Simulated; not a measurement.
SiNH3F: several calculations on one system

Part 1: Relaxation

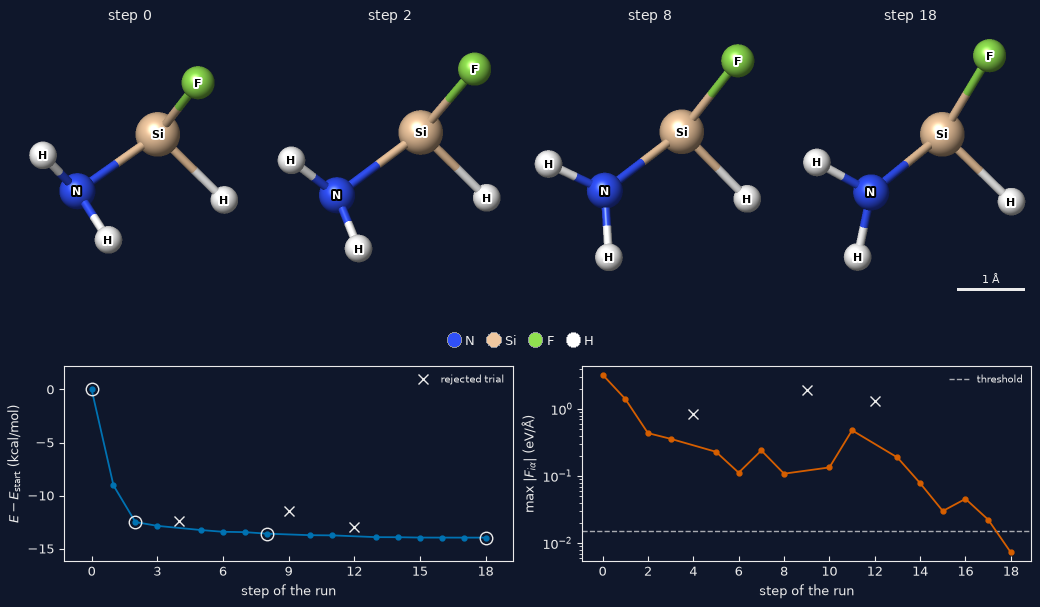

Frames of a relaxation of SiNH3F (multiplicity 2), marked on the history of the run. The picture is a ball-and-stick view, seen at a tilt.

The run was meant to prepare an end point of a later path (torsion) calculation, from a guessed geometry; whether the relaxed structure still is that end point isn't judged here.

All numbers below come from an electronic-structure code, UKS PBE/def2-SVP. Settings: collinear spin; force threshold 0.015 eV/Å; at most 40 steps.

### What happens along the run?

The energy falls by 14.0 kcal/mol in 15 accepted moves (18 points after the start). Largest force component: 3.3 eV/Å at the start, 0.0073 eV/Å at the end. The line search rejected the trial steps at points 4, 9, 12 of the run, counted from 0. The largest move after the best rigid fit is that of an H atom, 0.70 Å. Largest moves by element: H 0.70 Å, F 0.52 Å, N 0.45 Å, Si 0.10 Å. Near-neighbour distances that change, for instance: N–Si 1.652 → 1.742 Å, F–Si 1.578 → 1.650 Å, H–N 1.076 → 1.024 Å, H–Si 1.487 → 1.518 Å. Bond angles that change, for instance: Si–N–H 106.6° → 118.1°, H–N–H 101.7° → 110.6°, Si–N–H 112.8° → 120.9°. From step 0 to 2: the F atom moves most (0.33 Å), energy −12.5 kcal/mol. From step 2 to 8: an H atom moves most (0.28 Å), energy −1.10 kcal/mol. From step 8 to 18: an H atom moves most (0.31 Å), energy −0.37 kcal/mol.

Part 2: Relaxation

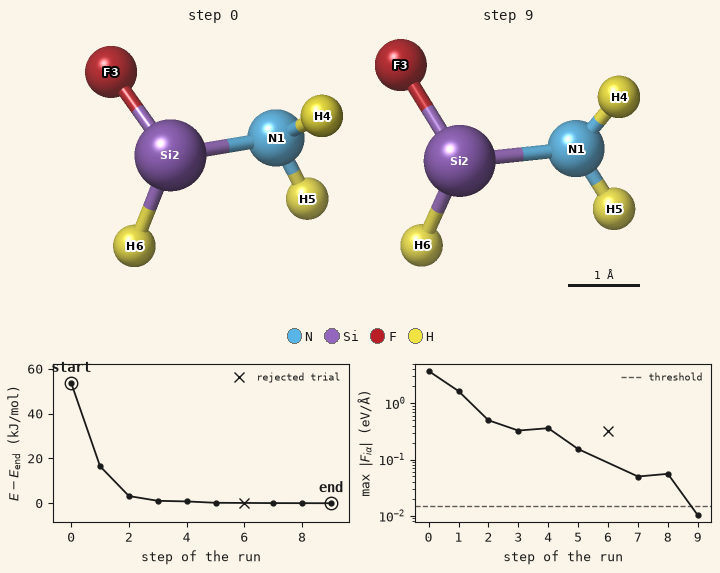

First and last geometry of a relaxation of SiNH$_{3}$F (multiplicity 2), with the history of the run. The picture is a ball-and-stick view, seen at a tilt.

The run was meant to prepare an end point of a later path (torsion) calculation, from a guessed geometry; whether the relaxed structure still is that end point isn't judged here.

The calculation used UKS PBE/def2-SVP. Settings: collinear spin; force threshold 0.015 eV/Å; at most 40 steps.

> Did the run converge, and what did it change?

It converged. H4 moves most after the best rigid fit: 0.41 Å. By element the largest moves are H 0.41 Å, F 0.22 Å, N 0.20 Å, Si 0.11 Å. Near-neighbour distances that change, for instance: N1–Si2 1.652 → 1.742 Å, Si2–F3 1.578 → 1.650 Å, N1–H4 1.076 → 1.024 Å, Si2–H6 1.487 → 1.519 Å. Among the angles between lasting bonds that change: Si2–N1–H4 106.6° → 120.8°, H4–N1–H5 101.7° → 110.6°, N1–Si2–F3 101.9° → 108.0°. The energy falls by 53.7 kJ/mol in 8 accepted moves (9 points after the start). Largest force component: 3.7 eV/Å at the start, 0.01 eV/Å at the end. The line search rejected the trial step at point 6 of the run, counted from 0. The run took about 21 core-seconds on a shared host.

Part 3: Path

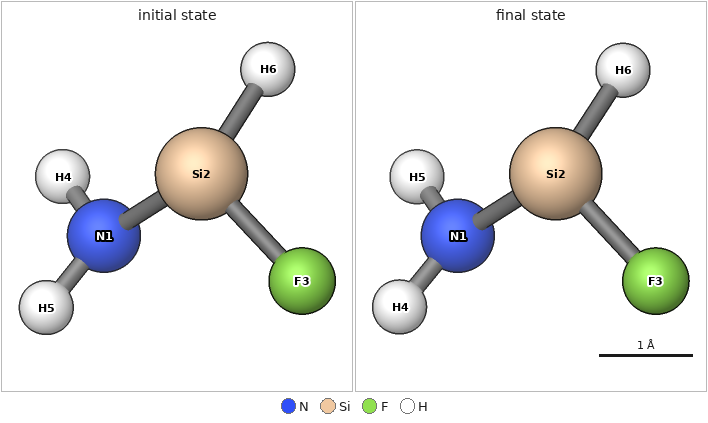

The two relaxed end points of a path for SiNH$_{3}$F (multiplicity 2). The picture is a ball-and-stick view, seen at a tilt.

These are results of an electronic-structure code, UKS PBE/def2-SVP, not measurements.

Input file:
```yaml
crystal:
  periodic: [false, false, false]
  atoms:
    - { symbol: "N", position_ang: [-0.361859, 0.215377, -0.760972] }
    - { symbol: Si, position_ang: [0.199957, -0.5359, 0.706808] }
    - { symbol: F, position_ang: [1.836902, -0.709762, 0.592836] }
    - { symbol: H, position_ang: [-1.225988, 0.76418, -0.722071] }
    - { symbol: H, position_ang: [-0.281944, -0.265982, -1.661192] }
    - { symbol: H, position_ang: [-0.124968, 0.468288, 1.798392] }
magnetization:
  spin_polarized: true
  initial_magnetization: 1
basis:
  gaussian: { orbitals: def2-SVP }
hamiltonian:
  xc: pbe
neb:
  order_check: false
  images: 5
  f_tol: 0.03
  max_iterations: 60
  initial_path: idpp
  final_atoms:
    - { symbol: "N", position_ang: [-0.36230408, 0.21485693, -0.76153898] }
    - { symbol: Si, position_ang: [0.19937283, -0.53568626, 0.7063914] }
    - { symbol: F, position_ang: [1.83635179, -0.71055727, 0.59427601] }
    - { symbol: H, position_ang: [-0.28354758, -0.26762906, -1.66125752] }
    - { symbol: H, position_ang: [-1.2249891, 0.76613241, -0.72289819] }
    - { symbol: H, position_ang: [-0.12278387, 0.46908426, 1.79882829] }
```

Launched with:
```bash
dft run input.yaml --threads 1 --pin off --max-ram 2048MiB --backend cpu --events-out ev --progress --plain --runs-dir out
```

> Predict the minimum-energy path and its barrier.

The two ends have the same energy, and the highest point, image 3, lies 0.074 eV above the start. The motion is a rotation about the N1–Si2 bond. No bond forms or breaks between the ends. Bond angles that change up to the highest image, for instance: N1–Si2–H6 104.6° → 111.4°, F3–Si2–H6 109.4° → 104.1°. The band converged in 9 iterations. The largest component of the band force went from 0.86 to 0.03 eV/Å. The climbing image converged on the top of the path. Its vibrational analysis gives one imaginary mode (175i cm⁻¹), as a transition state must have.

Energies of the converged images:

| image | path (Å) | E (eV) |
| --- | --- | --- |
| 0 | 0.00 | 0.000 |
| 1 | 0.59 | 0.021 |
| 2 | 1.18 | 0.052 |
| 3 | 1.77 | 0.074 |
| 4 | 2.30 | 0.050 |
| 5 | 2.83 | 0.019 |
| 6 | 3.37 | 0.000 |

The geometry at the top of the path:

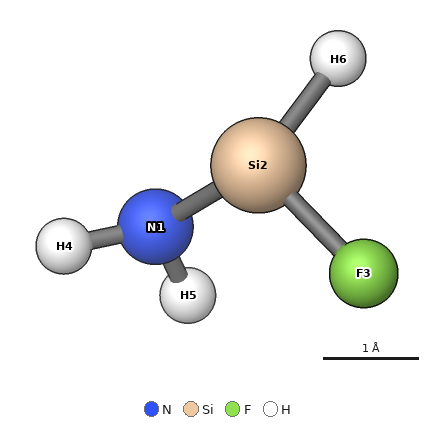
